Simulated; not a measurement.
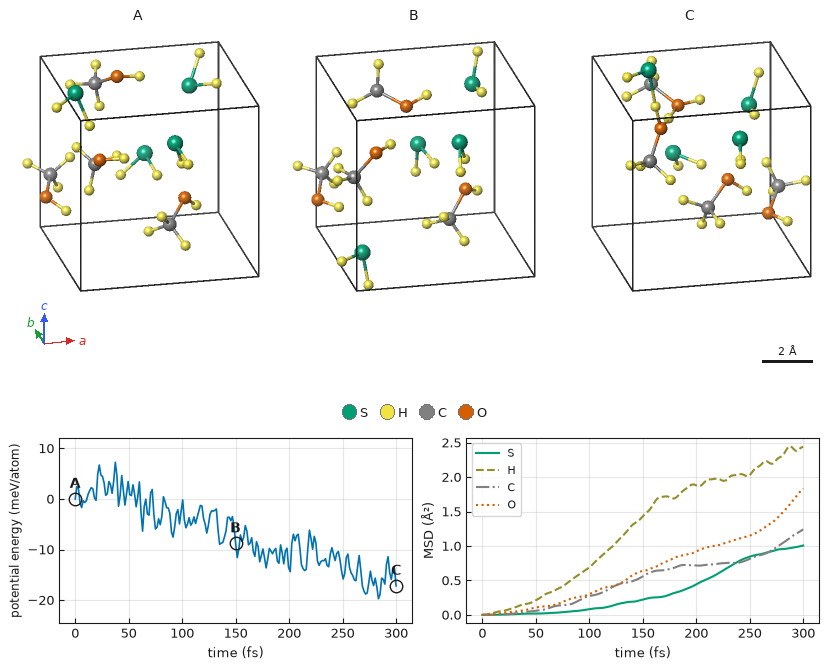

Molecular dynamics of a periodic cell with 4 SH2 + 4 CH3OH at 1.081 g/cm³, 300 fs long. It starts from the last geometry of an earlier run, with fresh velocities. Frames (A at 0 fs, B at 150 fs, C at 300 fs) and the history of the run. A ball-and-stick model of the simulation cell, seen from a free direction. Atoms that leave the cell re-enter on the other side.

All numbers below come from DFT LDA, scalar-relativistic, plane waves, PAW. Set-up: plane-wave cutoff 420 eV; k-point mesh 1 × 1 × 1; Fermi-Dirac smearing 0.05 eV; low-accuracy preset; constant energy (NVE); velocities drawn for 250 K; time step 1.5 fs.

Input
```yaml
accuracy: low
crystal:
  lattice:
    - [7.407152, 0.0, 0.0]
    - [0.0, 7.407152, 0.0]
    - [0.0, 0.0, 7.407152]
  atoms:
    - { symbol: S, position: [0.58601755, 0.26027132, 0.71347016] }
    - { symbol: H, position: [0.6418378, 0.34115918, 0.5598802] }
    - { symbol: H, position: [0.61944983, 0.08421983, 0.65278849] }
    - { symbol: S, position: [1.044389, 0.33846255, 1.02426968] }
    - { symbol: H, position: [1.11991157, 0.31781666, 0.83396803] }
    - { symbol: H, position: [0.91071287, 0.21102664, 0.99898814] }
    - { symbol: S, position: [0.54361681, 0.82691087, 0.44559089] }
    - { symbol: H, position: [0.41629677, 0.85970026, 0.31712974] }
    - { symbol: H, position: [0.57227652, 0.64603834, 0.38175164] }
    - { symbol: S, position: [0.76100925, 0.68068143, 0.87830936] }
    - { symbol: H, position: [0.88193762, 0.54062248, 0.93440703] }
    - { symbol: H, position: [0.83853349, 0.76842843, 1.02939343] }
    - { symbol: C, position: [0.18269773, 0.46552999, 0.54803392] }
    - { symbol: O, position: [0.17036155, 0.29183492, 0.63819354] }
    - { symbol: H, position: [0.10337131, 0.56852996, 0.61478193] }
    - { symbol: H, position: [0.29614242, 0.2422821, 0.65557408] }
    - { symbol: H, position: [0.31855893, 0.52247026, 0.56370787] }
    - { symbol: H, position: [0.14787523, 0.45721109, 0.40017448] }
    - { symbol: C, position: [0.25305302, 0.77565786, 0.89975548] }
    - { symbol: O, position: [0.34564106, 0.63758093, 0.98378311] }
    - { symbol: H, position: [0.10869868, 0.7548144, 0.9120648] }
    - { symbol: H, position: [0.47497484, 0.64890404, 0.97000459] }
    - { symbol: H, position: [0.28873564, 0.91558753, 0.95316746] }
    - { symbol: H, position: [0.28431564, 0.80441838, 0.75251832] }
    - { symbol: C, position: [1.0383747, 0.93546821, 0.32230295] }
    - { symbol: O, position: [0.97600416, 0.76809478, 0.25824319] }
    - { symbol: H, position: [0.92556548, 1.00124969, 0.37220127] }
    - { symbol: H, position: [1.07320475, 0.69802653, 0.1952859] }
    - { symbol: H, position: [1.14474418, 0.91897006, 0.42160564] }
    - { symbol: H, position: [1.09987123, 1.01936985, 0.2101818] }
    - { symbol: C, position: [0.5681815, 0.31420585, 0.21882057] }
    - { symbol: O, position: [0.67600917, 0.4195577, 0.32587778] }
    - { symbol: H, position: [0.46983183, 0.40190577, 0.15256] }
    - { symbol: H, position: [0.75628459, 0.48927807, 0.24933627] }
    - { symbol: H, position: [0.63892311, 0.23563989, 0.11745572] }
    - { symbol: H, position: [0.49902718, 0.2079168, 0.30943579] }
basis:
  ecutwfc: 420.0
kpoints:
  mp_grid: { grid: [1, 1, 1] }
hamiltonian:
  xc: lda
scf:
  occupations: { method: fermi_dirac, width: 0.05 }
  lower_state_search: "off"
  max_iter: 57
md:
  timestep: 1.5
  n_steps: 200
  ensemble: nve
  temperature: 250.0
  initial_velocities: maxwell_boltzmann
  seed: 498050
```

Launched with:
```bash
dft run input.yaml --threads 1 --pin off --max-ram 3072MiB --backend cpu --events-out ev --progress --plain --runs-dir out
```

Question: What happens in this trajectory?

Answer: The mean temperature in the second half is 346 K (standard deviation 25 K). The potential energy is still drifting at the end, so the run hasn't reached equilibrium. The potential energy in the second half lies on average 12.1 meV per atom below the first frame. Root-mean-square distances from the starting positions over the second half, with the common drift of all atoms taken out: H 1.41 Å, O 1.04 Å, C 0.90 Å, S 0.79 Å. The heavy atoms stay within a fraction of a molecule's size of their starting places; so short a run doesn't tell a liquid from a solid. Bond changes: one H–O contact opens and closes in turn. The total energy stays between −0.75 and 0.59 meV per atom of its start. A straight-line fit has a slope that amounts to −0.0012 meV per atom over 300 fs (under 0.1 % of the mean kinetic energy), and the ripple about it is 3.6 % of the kinetic energy's fluctuation. With a drift under 2 % and a ripple under 7 %, the integration is accurate. The time step of 1.5 fs is long for the fastest vibrations here (lightest element hydrogen).

Limits of the set-up: the program's low-accuracy preset was used; the periodic images lie only 7.4 Å apart, so the values are limited by the cell's size.

The run took 4.3 min on 1 thread of Intel(R) Xeon(R) Platinum 8488C (Sapphire Rapids), on a shared host, peak memory 0.47 GiB.
